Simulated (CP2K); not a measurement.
**CH2GaNO (SMILES O=C=[N][GaH2]) at GFN0-xTB**

What is the energy change on altering one bond length of CH2GaNO at GFN0-xTB? The job is set up through an ASE script.

Program for the calculation: CP2K 2026.2.

1 further run of the same task is left out (set aside as unsound or not needed).

**1. The system as given**

CH2GaNO: 6 atoms, total charge 0, spin state singlet. SMILES: `O=C=[N][GaH2]`. The shape comes from GFN2-xTB, which is rough for such elements, and wasn't checked as a minimum.

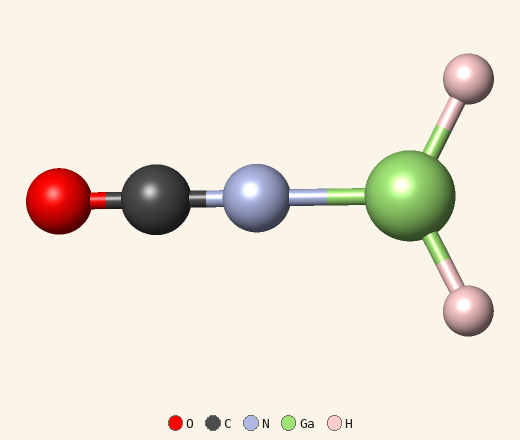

The structure, seen from a chosen angle (oxygen red, carbon dark grey, nitrogen light blue, gallium green, hydrogen pink).

**2. Energy and gradient at GFN0-xTB**

Input file run.py:

```python
import numpy as np
from ase import Atoms
from ase.calculators.cp2k import CP2K

atoms = Atoms(['O', 'C', 'N', 'Ga', 'H', 'H'],
              positions=[(0.509780, -2.835730, 0.341950),
                         (0.311590, -1.706490, 0.207260),
                         (0.107820, -0.535810, 0.067570),
                         (-0.226170, 1.240760, -0.150480),
                         (-0.027540, 1.814300, -1.571240),
                         (-0.675470, 2.022970, 1.104940)])
atoms.set_cell([17.2, 20.9, 18.7])
atoms.center()
cp2k_input = """
&FORCE_EVAL
  METHOD QUICKSTEP
  &DFT
    ! Quickstep
    &QS
      METHOD XTB
      EPS_DEFAULT 1.0E-10
      &XTB
        GFN_TYPE 0
        CHECK_ATOMIC_CHARGES F
      &END XTB
    &END QS
    &POISSON
      PERIODIC NONE
      POISSON_SOLVER ANALYTIC
    &END POISSON
    ! self-consistent field
    &SCF
      SCF_GUESS ATOMIC
      EPS_SCF 1.0E-07
      MAX_SCF 150
      ADDED_MOS 8
      &DIAGONALIZATION
        ALGORITHM STANDARD
      &END DIAGONALIZATION
      &MIXING
        METHOD DIRECT_P_MIXING
        ALPHA 0.4
      &END MIXING
    &END SCF
    ! extra output
    &PRINT
      &MOMENTS
        PERIODIC F
        REFERENCE COM
        MAX_MOMENT 1
      &END MOMENTS
      &MO ON
        ENERGIES T
        OCCUPATION_NUMBERS T
        NDIGITS 6
        &EACH
          QS_SCF 0
        &END EACH
        ADD_LAST NUMERIC
      &END MO
      &HIRSHFELD OFF
      &END HIRSHFELD
    &END PRINT
  &END DFT
  ! structure
  &SUBSYS
  &END SUBSYS
&END FORCE_EVAL
"""
calculator = CP2K(command="cp2k.psmp -s", label="gas", inp=cp2k_input, basis_set=None, basis_set_file=None, potential_file=None, pseudo_potential=None, xc=None, cutoff=None, max_scf=None, charge=None, uks=False,
            force_eval_method=None, print_level="LOW", poisson_solver=None, stress_tensor=False)
atoms.calc = calculator
e = atoms.get_potential_energy()
f = atoms.get_forces()
print(f"energy = {e:.6f} eV")
print("forces (eV/angstrom):")
for s, v in zip(atoms.get_chemical_symbols(), f):
    print(f"{s:2s} {v[0]:10.5f} {v[1]:10.5f} {v[2]:10.5f}")
```

Launch:

```console
$ OMP_NUM_THREADS=1 python run.py
```

Log:

```text
energy = -292.806670 eV
forces (eV/angstrom):
O    -0.35905    2.02851   -0.24178
C     0.72234   -4.06872    0.48644
N    -0.31152    1.74397   -0.20849
Ga   -0.09334    0.51747   -0.05660
H    -0.01901   -0.09581    0.17270
H     0.06058   -0.12542   -0.15227
```

gas.out (excerpt; [...] marks lines left out):

```text
CP2K| version string:                                       CP2K version 2026.2
[...]
 GLOBAL| Method name                                                        CP2K
[...]
 GLOBAL| Run type                                                   ENERGY_FORCE
[...]
 *** WARNING in qs_kind_types.F:2330 :: Information provided in the input ***
[... 5 lines left out ...]
 *** WARNING in qs_kind_types.F:2330 :: Information provided in the input ***
[... 43 lines left out ...]
  Core Hamiltonian energy:                                    -10.74371438561175
[...]
 ENERGY| Total FORCE_EVAL ( QS ) energy [hartree]            -10.760447580594695
[...]
```

Run time: 1.4 s. Hardware: 1 thread of Arm Neoverse N1, shared host; peak memory 0.14 GiB.

**3. The distorted shape**

Input file run.py:

```python
import numpy as np
from ase import Atoms
from ase.calculators.cp2k import CP2K

atoms = Atoms(['O', 'C', 'N', 'Ga', 'H', 'H'],
              positions=[(0.576586, -3.191088, 0.385565),
                         (0.378396, -2.061848, 0.250875),
                         (0.174626, -0.891168, 0.111185),
                         (-0.226170, 1.240760, -0.150480),
                         (-0.027540, 1.814300, -1.571240),
                         (-0.675470, 2.022970, 1.104940)])
atoms.set_cell([17.3, 21.2, 18.7])
atoms.center()
template = """
&FORCE_EVAL
   METHOD QS
   &DFT
      &QS
         METHOD XTB
         EPS_DEFAULT 1.0E-10
         &XTB
            GFN_TYPE 0
            CHECK_ATOMIC_CHARGES F
         &END XTB
      &END QS
      &POISSON
         PERIODIC NONE
         POISSON_SOLVER ANALYTIC
      &END POISSON
      # self-consistent field
      &SCF
         SCF_GUESS ATOMIC
         EPS_SCF 1.0E-07
         MAX_SCF 150
         ADDED_MOS 8
         &DIAGONALIZATION
            ALGORITHM STANDARD
         &END DIAGONALIZATION
         &MIXING
            METHOD DIRECT_P_MIXING
            ALPHA 0.4
         &END MIXING
      &END SCF
      &PRINT
         &MOMENTS
            PERIODIC F
            REFERENCE COM
            MAX_MOMENT 1
         &END MOMENTS
         &MO ON
            ENERGIES T
            OCCUPATION_NUMBERS T
            NDIGITS 6
            &EACH
               QS_SCF 0
            &END EACH
            ADD_LAST NUMERIC
         &END MO
         &HIRSHFELD OFF
         &END HIRSHFELD
      &END PRINT
   &END DFT
   &SUBSYS
   &END SUBSYS
&END FORCE_EVAL
"""
calculator = CP2K(command="cp2k.psmp -s", label="qs", inp=template, basis_set=None, basis_set_file=None, potential_file=None, pseudo_potential=None, xc=None, cutoff=None, max_scf=None, charge=None, uks=False,
            force_eval_method=None, print_level="LOW", poisson_solver=None, stress_tensor=False)
atoms.calc = calculator
e = atoms.get_potential_energy()
f = atoms.get_forces()
print(f"energy = {e:.6f} eV")
print("forces (eV/angstrom):")
for s, v in zip(atoms.get_chemical_symbols(), f):
    print(f"{s:2s} {v[0]:10.5f} {v[1]:10.5f} {v[2]:10.5f}")
```

Launch:

```console
$ OMP_NUM_THREADS=1 python run.py
```

Log:

```text
energy = -292.599219 eV
forces (eV/angstrom):
O    -0.32075    1.81411   -0.21600
C     0.63311   -3.58125    0.42721
N    -0.46233    2.55663   -0.30817
Ga    0.03854   -0.19238    0.03005
H     0.00176   -0.27954    0.25474
H     0.10966   -0.31757   -0.18783
```

qs.out (excerpt; [...] marks lines left out):

```text
CP2K| version string:                                       CP2K version 2026.2
[...]
 GLOBAL| Method name                                                        CP2K
[...]
 GLOBAL| Run type                                                   ENERGY_FORCE
[...]
 *** WARNING in qs_kind_types.F:2330 :: Information provided in the input ***
[... 5 lines left out ...]
 *** WARNING in qs_kind_types.F:2330 :: Information provided in the input ***
[... 43 lines left out ...]
  Core Hamiltonian energy:                                    -10.73285700679693
[...]
```

It took 1.4 s on 1 thread of Arm Neoverse N1, shared host; peak memory 0.14 GiB.

**4. Outcome**

At GFN0-xTB:

```
                                                          quantity         value
                                         first shape: total energy  -10.76045 Eh
            first shape: dipole moment (from atomic charges alone)        1.84 D
                                          first shape: HOMO energy     -11.77 eV
                                          first shape: LUMO energy      -6.00 eV
                                        first shape: HOMO–LUMO gap       5.76 eV
                                    first shape: dispersion energy  -3.54 kJ/mol
                                     distorted shape: total energy  -10.75282 Eh
        distorted shape: dipole moment (from atomic charges alone)        4.13 D
                                      distorted shape: HOMO energy     -11.75 eV
                                      distorted shape: LUMO energy      -6.86 eV
                                    distorted shape: HOMO–LUMO gap       4.89 eV
                                distorted shape: dispersion energy  -3.41 kJ/mol
energy change with the N3–Ga4 bond stretched from 1.821 to 2.185 Å      0.207 eV
```

What this shows: With the N3–Ga4 bond stretched from 1.821 to 2.185 Å the energy rises by 0.21 eV (4.8 kcal/mol). The first shape isn't relaxed at this level, so the change isn't measured from a minimum. The dipole (first shape) comes from point charges on the atoms alone, without atomic dipoles, so it is partial. The dipole (distorted shape) comes from point charges on the atoms alone, without atomic dipoles, so it is partial.
